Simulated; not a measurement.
# TlAuCl4: one candidate structure, part 2 of 2

Aim: relax TlAuCl4 from this start, HoCdCu4 type (F-43m, No. 216), and see where it ends.

DFT PBE, scalar-relativistic, plane waves, PAW.

## Step 3: The relaxation

input.yaml reads:

```yaml
crystal:
  lattice:
    - [0.0, 4.344304719, 4.344304719]
    - [4.344304719, 0.0, 4.344304719]
    - [4.344304719, 4.344304719, 0.0]
  atoms:
    - { symbol: Tl, position: [0.25, 0.25, 0.25] }
    - { symbol: Au, position: [0.0, 0.0, 0.0] }
    - { symbol: Cl, position: [0.62577, 0.12269, 0.62577] }
    - { symbol: Cl, position: [0.62577, 0.62577, 0.12269] }
    - { symbol: Cl, position: [0.62577, 0.62577, 0.62577] }
    - { symbol: Cl, position: [0.12269, 0.62577, 0.62577] }
basis:
  ecutwfc: 420
kpoints:
  mp_grid: { grid: [8, 8, 8] }
hamiltonian:
  xc: pbe
scf:
  occupations: { method: gaussian, width: 0.1 }
output:
  forces: true
  stress: true
  eigenvalues: true
relax:
  adjacent_minimum: "off"
  f_tol: 0.01
  max_steps: 80
  cell: { stress_tol: 0.05 }
```

Started as:

```
$ dft run input.yaml --threads 1 --pin off --max-ram 2560MiB --backend cpu --events-out ev --progress --plain --runs-dir out
```

The log of the run:

```text
Warning: RAYON_NUM_THREADS=1 ignored (pool sized by the plan → 1); use --threads N
Engine: dft, x86_64-unknown-linux-gnu
Pseudopotentials: kind: paw
Pseudopotential: Tl, paw, valence charge 13, recommended cutoff 420 eV (normal), Tl.paw
Pseudopotential: Au, paw, valence charge 19, recommended cutoff 420 eV (normal), Au.paw
Pseudopotential: Cl, paw, valence charge 7, recommended cutoff 420 eV (normal), Cl.paw
Functional definition: PBE
  parameter kappa = 0.804
  parameter beta = 0.06672455060314922
  exchange = pbe_x(kappa = kappa, mu = beta*pi^2/3)
  correlation = pbe_c(beta = beta)
Crystal: 6 atoms, lattice volume = 163.980 Å³
Basis set: ecut = 420 eV, 3143 PW (Γ), exchange–correlation on 90×90×90 points (8 copies of the dense FFT grid, shifted against one another)
Bands: 36, of which v1, the nominal top of the filled ones, is band 30 counted from 1 (29 counted from 0)
Symmetry: 24 space group operations
Space group: F-43m (ITA 216), of the structure as read, at distance tolerance 5.5e-5 Å
k-points: 29 of 512 (time reversal used)
Non-local potential: Tl, projectors of the file, l = 0: 2, l = 1: 2, l = 2: 2, l = 3: 1
Non-local potential: Au, projectors of the file, l = 0: 3, l = 1: 2, l = 2: 2, l = 3: 1
Non-local potential: Cl, projectors of the file, l = 0: 2, l = 1: 2, l = 2: 2
PAW form: soft (Blöchl's): semilocal exchange-correlation on the pseudo side does not see the compensation charge
PAW one-centre angular grid: Tl, 590 points (default); XC on 64 Gauss nodes
PAW one-centre angular grid: Au, 590 points (default); XC on 64 Gauss nodes
PAW one-centre angular grid: Cl, 110 points (default); XC on 64 Gauss nodes
Initial density: superposition of atomic densities (neutral atoms: chi_scale 0, normalization atom), corrected by the library's trained network
Initial wavefunctions: pseudopotential atomic-orbital guess
Functional: x = pbe(κ = 0.804, μ = 0.2195149727645171), c = pbe(β = 0.06672455060314922)
SCF iter   1: F=—  HF=-28909.143803 eV  |F-HF|=—  |Δ(HF+E_count)|=         —  Δρ=4.97e-3  dr2=1.12e-1  ethr=1.77e-3  ⟨swp⟩=8.0  Hψ=4022  notcnv=0
preconditioner: auto → Kerker (q_TF=auto, 2.307 Å⁻¹)  [metal: Δε(μ)=0.045 eV  Ē_g=8.732 eV  σ=0.100 eV  W_gap=0.24  n_scr=26 (ndim 8)  ℏωp=20.9 eV  f_vac=0.000  D(μ)=10.78/eV (n_scr^D=112)]
SCF iter   2: F=—  HF=-28909.131977 eV  |F-HF|=—  |Δ(HF+E_count)|=   1.18e-2  Δρ=2.66e-3  dr2=3.98e-2  ethr=1.87e-4  ⟨swp⟩=1.0  Hψ=1276  notcnv=0
SCF iter   3: F=—  HF=-28909.125788 eV  |F-HF|=—  |Δ(HF+E_count)|=   6.19e-3  Δρ=9.16e-4  dr2=1.23e-3  ethr=6.63e-5  ⟨swp⟩=1.0  Hψ=1032  notcnv=0
SCF iter   4: F=—  HF=-28909.125941 eV  |F-HF|=—  |Δ(HF+E_count)|=   1.53e-4  Δρ=4.48e-4  dr2=1.20e-3  ethr=2.06e-6  ⟨swp⟩=2.0  Hψ=1486  notcnv=0
SCF iter   5: F=—  HF=-28909.125803 eV  |F-HF|=—  |Δ(HF+E_count)|=   1.38e-4  Δρ=1.33e-4  dr2=1.23e-4  ethr=2.00e-6  ⟨swp⟩=1.0  Hψ=1032  notcnv=0
SCF iter   6: F=—  HF=-28909.125795 eV  |F-HF|=—  |Δ(HF+E_count)|=   8.26e-6  Δρ=4.36e-5  dr2=4.62e-6  ethr=2.04e-7  ⟨swp⟩=1.0  Hψ=1032  notcnv=0
SCF iter   7: F=—  HF=-28909.125891 eV  |F-HF|=—  |Δ(HF+E_count)|=   9.60e-5  Δρ=1.77e-5  dr2=9.43e-7  ethr=7.69e-9  ⟨swp⟩=2.1  Hψ=1458  notcnv=0
SCF iter   8: F=—  HF=-28909.125891 eV  |F-HF|=—  |Δ(HF+E_count)|=   7.36e-8  Δρ=5.55e-6  dr2=1.84e-7  ethr=1.57e-9  ⟨swp⟩=2.5  Hψ=1739  notcnv=0
SCF iter   9: F=-28909.125891 eV  HF=-28909.125891 eV  |F-HF|=1.28e-8  |Δ(HF+E_count)|=   2.48e-8  Δρ=2.03e-6  dr2=1.71e-8  ethr=1.67e-10  ⟨swp⟩=6.1  Hψ=3451  notcnv=0
SCF 1 converged in 9 iterations: F = -28909.125891 eV  dr2 = 1.71e-8
relax step   1: F+E_penalty+E_count = -28909.12589075 eV  Δ(F+E_penalty+E_count) = +0.000e0 eV  max|allowed force component| = 3.632e-2 eV/Å  Δτ_max = 0.0000 Å  P = -1.101 GPa  Ω = 163.980 Å³  (9 SCF iters, dr2 threshold 1.00e-7 eV, accepted)
Crystal: 6 atoms, lattice volume = 159.559 Å³
Basis set: ecut = 420 eV, 3119 PW (Γ), exchange–correlation on 90×90×90 points (8 copies of the dense FFT grid, shifted against one another)
Initial density: handed on by an earlier stage of this run
Initial wavefunctions: those handed on with the density
iter 1 solved again at ethr=4.08e-5 eV; its pass at ethr=3.10e-3 eV (dr2=2.45e-2 eV) is discarded
SCF iter   1: F=—  HF=-28909.155071 eV  |F-HF|=—  |Δ(HF+E_count)|=         —  Δρ=2.01e-3  dr2=2.35e-2  ethr=4.08e-5  ⟨swp⟩=1.0  Hψ=5034  notcnv=0
preconditioner: auto → Kerker (q_TF=auto, 2.318 Å⁻¹)  [metal: Δε(μ)=0.026 eV  Ē_g=8.779 eV  σ=0.100 eV  W_gap=0.15  n_scr=26 (ndim 8)  ℏωp=21.2 eV  f_vac=0.000  D(μ)=10.31/eV (n_scr^D=112)]
SCF iter   2: F=—  HF=-28909.152687 eV  |F-HF|=—  |Δ(HF+E_count)|=   2.38e-3  Δρ=1.04e-3  dr2=7.80e-3  ethr=3.92e-5  ⟨swp⟩=1.0  Hψ=1044  notcnv=0
SCF iter   3: F=—  HF=-28909.151203 eV  |F-HF|=—  |Δ(HF+E_count)|=   1.48e-3  Δρ=3.09e-4  dr2=6.05e-4  ethr=1.30e-5  ⟨swp⟩=1.0  Hψ=1044  notcnv=0
SCF iter   4: F=—  HF=-28909.151030 eV  |F-HF|=—  |Δ(HF+E_count)|=   1.73e-4  Δρ=1.32e-4  dr2=8.36e-5  ethr=1.01e-6  ⟨swp⟩=2.2  Hψ=1536  notcnv=0
SCF iter   5: F=—  HF=-28909.151114 eV  |F-HF|=—  |Δ(HF+E_count)|=   8.41e-5  Δρ=5.03e-5  dr2=4.91e-6  ethr=1.39e-7  ⟨swp⟩=2.6  Hψ=1507  notcnv=0
SCF iter   6: F=-28909.151113 eV  HF=-28909.151113 eV  |F-HF|=4.86e-8  |Δ(HF+E_count)|=   1.29e-6  Δρ=1.34e-5  dr2=3.61e-7  ethr=1.00e-9  ⟨swp⟩=6.6  Hψ=4676  notcnv=0
SCF 2 converged in 6 iterations: F = -28909.151113 eV  dr2 = 3.61e-7
relax step   2: F+E_penalty+E_count = -28909.15111258 eV  Δ(F+E_penalty+E_count) = -2.522e-2 eV  max|allowed force component| = 1.032e-2 eV/Å  Δτ_max = 0.0072 Å  P = -0.595 GPa  Ω = 159.559 Å³  energy of the carried Pulay correction = +4.234e-4 eV  (6 SCF iters, dr2 threshold 6.00e-7 eV, accepted)
Crystal: 6 atoms, lattice volume = 154.418 Å³
Basis set: ecut = 420 eV, 2975 PW (Γ), exchange–correlation on 90×90×90 points (8 copies of the dense FFT grid, shifted against one another)
iter 1 solved again at ethr=5.23e-5 eV; its pass at ethr=3.10e-3 eV (dr2=3.14e-2 eV) is discarded
SCF iter   1: F=—  HF=-28909.164380 eV  |F-HF|=—  |Δ(HF+E_count)|=         —  Δρ=2.30e-3  dr2=2.99e-2  ethr=5.23e-5  ⟨swp⟩=1.0  Hψ=5055  notcnv=0
preconditioner: auto → Kerker (q_TF=auto, 2.331 Å⁻¹)  [metal: Δε(μ)=0.022 eV  Ē_g=8.854 eV  σ=0.100 eV  W_gap=0.12  n_scr=26 (ndim 8)  ℏωp=21.5 eV  f_vac=0.000  D(μ)=9.86/eV (n_scr^D=112)]
SCF iter   2: F=—  HF=-28909.161334 eV  |F-HF|=—  |Δ(HF+E_count)|=   3.05e-3  Δρ=1.18e-3  dr2=9.72e-3  ethr=4.98e-5  ⟨swp⟩=1.0  Hψ=1044  notcnv=0
SCF iter   3: F=—  HF=-28909.159475 eV  |F-HF|=—  |Δ(HF+E_count)|=   1.86e-3  Δρ=3.63e-4  dr2=7.77e-4  ethr=1.62e-5  ⟨swp⟩=1.0  Hψ=1044  notcnv=0
SCF iter   4: F=—  HF=-28909.159238 eV  |F-HF|=—  |Δ(HF+E_count)|=   2.37e-4  Δρ=1.53e-4  dr2=1.06e-4  ethr=1.29e-6  ⟨swp⟩=2.4  Hψ=1599  notcnv=0
SCF iter   5: F=—  HF=-28909.159338 eV  |F-HF|=—  |Δ(HF+E_count)|=   9.96e-5  Δρ=5.53e-5  dr2=5.60e-6  ethr=1.77e-7  ⟨swp⟩=2.6  Hψ=1507  notcnv=0
SCF iter   6: F=-28909.159336 eV  HF=-28909.159336 eV  |F-HF|=8.16e-8  |Δ(HF+E_count)|=   1.54e-6  Δρ=1.50e-5  dr2=4.35e-7  ethr=1.00e-9  ⟨swp⟩=4.3  Hψ=4831  notcnv=0
SCF 3 converged in 6 iterations: F = -28909.159336 eV  dr2 = 4.35e-7
relax step   3: F+E_penalty+E_count = -28909.15933591 eV  Δ(F+E_penalty+E_count) = -8.223e-3 eV  max|allowed force component| = 1.999e-2 eV/Å  Δτ_max = 0.0016 Å  P = +0.129 GPa  Ω = 154.418 Å³  energy of the carried Pulay correction = +9.305e-4 eV  (6 SCF iters, dr2 threshold 6.00e-7 eV, accepted)
Crystal: 6 atoms, lattice volume = 155.229 Å³
Basis set: ecut = 420 eV, 3071 PW (Γ), exchange–correlation on 90×90×90 points (8 copies of the dense FFT grid, shifted against one another)
iter 1 solved again at ethr=9.91e-7 eV; its pass at ethr=3.10e-3 eV (dr2=5.95e-4 eV) is discarded
SCF iter   1: F=—  HF=-28909.159579 eV  |F-HF|=—  |Δ(HF+E_count)|=         —  Δρ=3.95e-4  dr2=4.90e-4  ethr=9.91e-7  ⟨swp⟩=2.0  Hψ=4895  notcnv=0
preconditioner: auto → Kerker (q_TF=auto, 2.329 Å⁻¹)  [metal: Δε(μ)=0.045 eV  Ē_g=8.860 eV  σ=0.100 eV  W_gap=0.24  n_scr=26 (ndim 8)  ℏωp=21.5 eV  f_vac=0.000  D(μ)=9.73/eV (n_scr^D=112)]
SCF iter   2: F=—  HF=-28909.159511 eV  |F-HF|=—  |Δ(HF+E_count)|=   6.76e-5  Δρ=2.42e-4  dr2=2.17e-4  ethr=8.16e-7  ⟨swp⟩=1.0  Hψ=1044  notcnv=0
SCF iter   3: F=—  HF=-28909.159426 eV  |F-HF|=—  |Δ(HF+E_count)|=   8.49e-5  Δρ=6.19e-5  dr2=1.35e-5  ethr=3.62e-7  ⟨swp⟩=2.0  Hψ=1516  notcnv=0
SCF iter   4: F=—  HF=-28909.159512 eV  |F-HF|=—  |Δ(HF+E_count)|=   8.56e-5  Δρ=2.55e-5  dr2=1.10e-6  ethr=2.26e-8  ⟨swp⟩=2.0  Hψ=1523  notcnv=0
SCF iter   5: F=—  HF=-28909.159512 eV  |F-HF|=—  |Δ(HF+E_count)|=   4.00e-8  Δρ=6.96e-6  dr2=2.05e-7  ethr=1.83e-9  ⟨swp⟩=2.0  Hψ=1788  notcnv=0
SCF iter   6: F=-28909.159512 eV  HF=-28909.159512 eV  |F-HF|=1.18e-8  |Δ(HF+E_count)|=   2.11e-8  Δρ=2.89e-6  dr2=3.12e-8  ethr=6.89e-11  ⟨swp⟩=4.1  Hψ=3444  notcnv=0
SCF 4 converged in 6 iterations: F = -28909.159512 eV  dr2 = 3.12e-8
relax step   4: F+E_penalty+E_count = -28909.15951170 eV  Δ(F+E_penalty+E_count) = -1.758e-4 eV  max|allowed force component| = 2.214e-2 eV/Å  Δτ_max = 0.0090 Å  P = +0.003 GPa  Ω = 155.229 Å³  energy of the carried Pulay correction = +8.494e-4 eV  (6 SCF iters, dr2 threshold 4.14e-8 eV, accepted)
Crystal: 6 atoms, lattice volume = 155.246 Å³
iter 1 solved again at ethr=3.34e-7 eV; its pass at ethr=3.10e-3 eV (dr2=2.00e-4 eV) is discarded
SCF iter   1: F=—  HF=-28909.159802 eV  |F-HF|=—  |Δ(HF+E_count)|=         —  Δρ=2.38e-4  dr2=1.96e-4  ethr=3.34e-7  ⟨swp⟩=1.7  Hψ=4022  notcnv=0
preconditioner: auto → Kerker (q_TF=auto, 2.329 Å⁻¹)  [metal: Δε(μ)=0.045 eV  Ē_g=8.859 eV  σ=0.100 eV  W_gap=0.24  n_scr=26 (ndim 8)  ℏωp=21.5 eV  f_vac=0.000  D(μ)=9.81/eV (n_scr^D=112)]
SCF iter   2: F=—  HF=-28909.159774 eV  |F-HF|=—  |Δ(HF+E_count)|=   2.84e-5  Δρ=1.39e-4  dr2=8.00e-5  ethr=3.27e-7  ⟨swp⟩=1.0  Hψ=1044  notcnv=0
SCF iter   3: F=—  HF=-28909.159756 eV  |F-HF|=—  |Δ(HF+E_count)|=   1.75e-5  Δρ=3.17e-5  dr2=2.39e-6  ethr=1.33e-7  ⟨swp⟩=2.0  Hψ=1494  notcnv=0
SCF iter   4: F=—  HF=-28909.159869 eV  |F-HF|=—  |Δ(HF+E_count)|=   1.12e-4  Δρ=8.09e-6  dr2=2.51e-7  ethr=3.98e-9  ⟨swp⟩=2.0  Hψ=1524  notcnv=0
iter 5 did not close the SCF: its close was put off for the readings that it lacked (scf_convergence_deferred on its scf_iter line)
SCF iter   5: F=-28909.159869 eV  HF=-28909.159869 eV  |F-HF|=7.90e-9  |Δ(HF+E_count)|=   1.79e-8  Δρ=2.85e-6  dr2=2.53e-8  ethr=4.18e-10  ⟨swp⟩=2.0  Hψ=1520  notcnv=0
SCF iter   6: F=-28909.159869 eV  HF=-28909.159869 eV  |F-HF|=4.84e-9  |Δ(HF+E_count)|=  1.42e-10  Δρ=1.31e-6  dr2=6.94e-9  ethr=4.22e-11  ⟨swp⟩=2.0  Hψ=3860  notcnv=0
SCF 5 converged in 6 iterations: F = -28909.159869 eV  dr2 = 6.94e-9
relax step   5: F+E_penalty+E_count = -28909.15986855 eV  Δ(F+E_penalty+E_count) = -3.568e-4 eV  max|allowed force component| = 1.617e-4 eV/Å  Δτ_max = 0.0047 Å  P = +0.000 GPa  Ω = 155.246 Å³  energy of the carried Pulay correction = +8.478e-4 eV  (6 SCF iters, dr2 threshold 3.06e-8 eV, accepted)
Initial wavefunctions: pseudopotential atomic-orbital guess (no wavefunctions were taken with the density)
iter 1 solved again at ethr=2.53e-8 eV; its pass at ethr=3.10e-3 eV (dr2=1.52e-5 eV) is discarded
SCF iter   1: F=—  HF=-28909.158873 eV  |F-HF|=—  |Δ(HF+E_count)|=         —  Δρ=7.13e-5  dr2=1.38e-6  ethr=2.53e-8  ⟨swp⟩=3.9  Hψ=7061  notcnv=0
SCF iter   2: F=—  HF=-28909.158990 eV  |F-HF|=—  |Δ(HF+E_count)|=   1.16e-4  Δρ=3.63e-5  dr2=3.03e-7  ethr=2.30e-9  ⟨swp⟩=2.2  Hψ=1751  notcnv=0
SCF iter   3: F=—  HF=-28909.158990 eV  |F-HF|=—  |Δ(HF+E_count)|=   5.25e-7  Δρ=6.05e-6  dr2=1.66e-8  ethr=5.05e-10  ⟨swp⟩=2.0  Hψ=1781  notcnv=0
SCF iter   4: F=—  HF=-28909.158990 eV  |F-HF|=—  |Δ(HF+E_count)|=   1.58e-8  Δρ=7.51e-7  dr2=2.00e-9  ethr=2.77e-11  ⟨swp⟩=2.1  Hψ=1753  notcnv=0
SCF iter   5: F=—  HF=-28909.158990 eV  |F-HF|=—  |Δ(HF+E_count)|=  3.27e-10  Δρ=2.26e-7  dr2=3.30e-10  ethr=3.33e-12  ⟨swp⟩=1.0  Hψ=1044  notcnv=0
SCF iter   6: F=-28909.158990 eV  HF=-28909.158990 eV  |F-HF|=4.37e-11  |Δ(HF+E_count)|=  9.82e-11  Δρ=1.10e-7  dr2=4.35e-11  ethr=1.00e-12  ⟨swp⟩=4.4  Hψ=3683  notcnv=0
SCF 6 converged in 6 iterations: F = -28909.158990 eV  dr2 = 4.35e-11
relax step   6: F+E_penalty+E_count = -28909.15899026 eV  Δ(F+E_penalty+E_count) = +8.783e-4 eV  max|allowed force component| = 1.666e-4 eV/Å  Δτ_max = 0.0000 Å  P = +0.001 GPa  Ω = 155.246 Å³  stress off target by 7.26e-4 GPa  SCF on the basis re-selected at this cell (its energy is not comparable with the rows above)  (6 SCF iters)
basis re-selected at this cell: Δ(F+E_penalty+E_count) = +8.783e-4 eV, ΔP = +0.000 GPa vs the last step (what re-selecting the basis moved, of the pressure what is left beyond the Pulay correction that the steps carried, after the strain that the cell walked since its last selection, with what the two solves' SCF thresholds leave and, on support functions, any second-order correction that the steps lacked; it is no measure of the basis error at this ecutwfc). This SCF's stress stands 7.26e-4 GPa from its target on what of the cell is left free (relax.cell.stress_tol is 5.00e-2 GPa) and its largest allowed force component is 1.67e-4 eV/Å (relax.f_tol is 1.00e-2 eV/Å): within both
SCF converged after 6 iterations
Free energy (F): -28909.158990 eV
Harris-Foulkes:  -28909.158990 eV  (|F-HF|=4.37e-11)
Internal energy: -28909.109923 eV  (E = F + TS)
E sigma→0 (E₀):  -28909.134457 eV
Entropy (-TS):   -0.049067 eV (-8.178 meV/atom)
Fermi energy:    5.031519 eV
--- Per-component energies (eV) ---
  E_band       = -523.006888
  E_kinetic    = 1574.252663
  E_local      = -4738.255598  (includes V_loc(G=0)·N_el)
  E_nonlocal   = 511.294100
  E_hartree    = 1822.253749
  E_xc         = -879.255756
  E_vxc        = -893.961003  (∫ρ·V_xc dr)
  E_paw        = -22507.153109  (= ΣΔE_a)
  E_vpaw       = -620.846522  (= ΣTr[D̂ρ^β])
  E_aug_tail   = 0.001835  (compensation charges beyond the density's cutoff)
  E_ewald      = -4692.247807
  E_smearing   = -0.049067  (= −TS)
  E_closure    = 0.000000  (closes the sum)
  Σ components = -28909.158990   (vs F -28909.158990, Δ=0.00e0)
--- Forces (eV/Å), atoms counted from 1 ---
  atom   1  Tl     0.00000000     0.00000000     0.00000000
  atom   2  Au    -0.00000000    -0.00000000    -0.00000000
  atom   3  Cl     0.00016663    -0.00016663     0.00016663
  atom   4  Cl     0.00016663     0.00016663    -0.00016663
  atom   5  Cl    -0.00016663    -0.00016663    -0.00016663
  atom   6  Cl    -0.00016663     0.00016663     0.00016663
  max |Σ_I F_I| component: 2.36e-17 eV/Å
--- Stress (GPa, compression-positive) ---
        0.000726       0.000000      -0.000000
        0.000000       0.000726       0.000000
       -0.000000       0.000000       0.000726
  P = ⅓ Tr σ = 0.0007 GPa (0.007 kbar)
--- Band table (eV; the first three rows and the last of 29) ---
  k-point 0: bands = ["-98.4214", "-49.9481", "-49.9481", "-49.9481", "-9.9542", "-8.4641", "-8.4641", "-8.4641", "-5.1200", "-5.1200", "-5.1200", "-5.1197", "-5.1197", "0.0246", "0.8291", "1.3550", "1.3550", "1.3550", "1.9559", "1.9559", "3.0785", "3.0785", "3.0785", "3.4715", "3.4715", "4.6366", "4.6366", "4.6366", "5.2752", "5.2752", "5.2752", "5.3474", "8.2718", "8.2718", "8.2718", "12.9278"]
  k-point 1: bands = ["-98.4214", "-49.9481", "-49.9481", "-49.9481", "-9.9189", "-8.5191", "-8.4661", "-8.4661", "-5.1230", "-5.1230", "-5.1195", "-5.1150", "-5.1150", "0.1108", "0.6220", "1.4036", "1.4036", "1.6796", "1.9912", "1.9912", "3.0366", "3.0540", "3.0540", "3.4396", "3.4396", "4.5378", "4.5378", "4.6384", "4.9932", "5.2461", "5.2482", "5.2482", "8.4088", "8.4088", "8.7091", "12.2978"]
  k-point 2: bands = ["-98.4214", "-49.9481", "-49.9481", "-49.9481", "-9.8213", "-8.6634", "-8.4709", "-8.4709", "-5.1237", "-5.1237", "-5.1180", "-5.1101", "-5.1101", "0.1807", "0.5768", "1.5205", "1.5205", "2.1070", "2.1070", "2.1354", "2.9755", "2.9755", "2.9918", "3.3880", "3.3880", "4.2396", "4.2396", "4.3923", "4.6428", "5.0910", "5.2180", "5.2180", "8.7597", "8.7597", "9.4393", "11.5679"]
  k-point 28: bands = ["-98.4213", "-49.9481", "-49.9481", "-49.9481", "-9.3417", "-9.2285", "-8.4913", "-8.4887", "-5.1260", "-5.1213", "-5.1131", "-5.1087", "-5.1003", "0.0677", "1.3850", "1.5559", "1.6626", "2.5087", "2.5305", "2.7234", "2.7806", "2.8711", "3.0846", "3.1905", "3.2080", "3.4802", "3.6518", "4.0229", "4.1323", "4.7815", "4.7892", "5.6109", "8.7848", "8.8935", "10.2289", "11.8790"]
--- Relaxed structure (5 steps of the walk, 5 accepted, 1 SCFs on fresh bases) ---
  F+E_penalty+E_count = -28909.15899026 eV   max|allowed force component| = 1.666e-4 eV/Å   (the final SCF, on the basis selected at the relaxed cell)
  cell:  # Å, volume = 155.2457 Å³
    - [-5.515741842984956e-33, 4.265760670076544, 4.265760670076544]
    - [4.265760670076544, 2.8534126778191446e-33, 4.265760670076544]
    - [4.265760670076544, 4.265760670076544, 3.464857091398595e-33]
  atoms:
    - { symbol: Tl, position: [0.25, 0.25, 0.25] }
    - { symbol: Au, position: [1.289437916269803e-19, 8.318954298514919e-21, -9.15084972836634e-20] }
    - { symbol: Cl, position: [0.6264227021916926, 0.12073189342492185, 0.6264227021916926] }
    - { symbol: Cl, position: [0.6264227021916926, 0.6264227021916926, 0.12073189342492185] }
    - { symbol: Cl, position: [0.6264227021916926, 0.6264227021916926, 0.6264227021916926] }
    - { symbol: Cl, position: [0.12073189342492185, 0.6264227021916926, 0.6264227021916926] }
```

It took 90 s on 1 thread of Intel Xeon Platinum 8259CL at 2.50GHz (Skylake/Cascade Lake), shared host; peak memory 0.54 GiB.

Step by step:

```csv
step,E - E(step 1) (eV/cell),largest force component (eV/Å),pressure (GPa),volume (Å³)
1,0.0000,0.0363,-1.10,163.98
2,-0.0252,0.0103,-0.59,159.56
3,-0.0334,0.0200,0.13,154.42
4,-0.0336,0.0221,0.00,155.23
5,-0.0340,0.0002,0.00,155.25
6,-0.0331,0.0002,0.00,155.25
```

Step 1 is the start. Step 6 repeats the geometry before it on a plane-wave basis chosen anew for that cell, so its energy need not be comparable with the rows above.

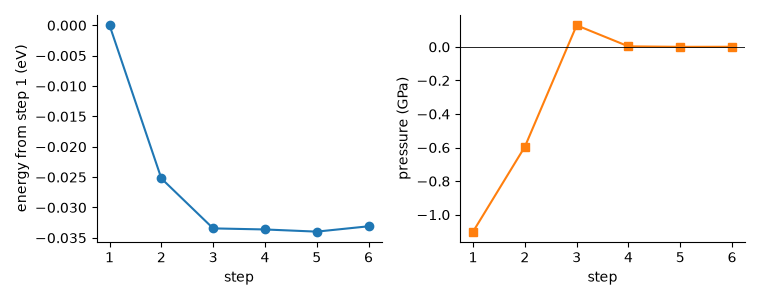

Energy and pressure along the relaxation.

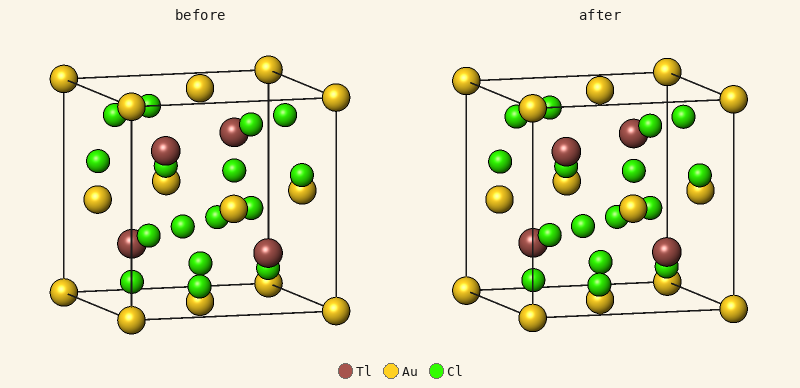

Before and after, at one scale.

Lengths and angles in the start's conventional setting:

|  | before | after | change |
| --- | --- | --- | --- |
| a (Å) | 8.689 | 8.532 | -1.8 % |
| b (Å) | 8.689 | 8.532 | -1.8 % |
| c (Å) | 8.689 | 8.532 | -1.8 % |
| volume (Å³/atom) | 27.33 | 25.87 | -5.3 % |
| shortest distance (Å) | 3.053 | 2.982 | -2.3 % |
| space group (0.01 Å) | F-43m | F-43m | same |

Forces and stress were held to the start's 24 operations: a distortion of lower symmetry was not tested.

## Step 4: Results

The summary covers parts 1 to 2. Changes of volume or cell count from the first structure of part 1.

Formation energies count from the elements, computed with the same settings in runs not shown here.

```
                          quantity                                                                      value
               cell (conventional)  a = 8.532 Å, b = 8.532 Å, c = 8.532 Å, α = 90.00°, β = 90.00°, γ = 90.00°
                       space group                                                            F-43m (No. 216)
                            volume                                                              25.87 Å³/atom
                   gap on the mesh                                                               none (metal)
formation energy from the elements                                                             +0.353 eV/atom
```

The space group stayed F-43m, and from the first guess the volume went from 27.33 to 25.87 Å³/atom. The formation energy of +0.35 eV/atom is positive, so the elements lie lower than this structure; another structure of the compound can lie lower. The runs treat Au, Tl without spin-orbit coupling.
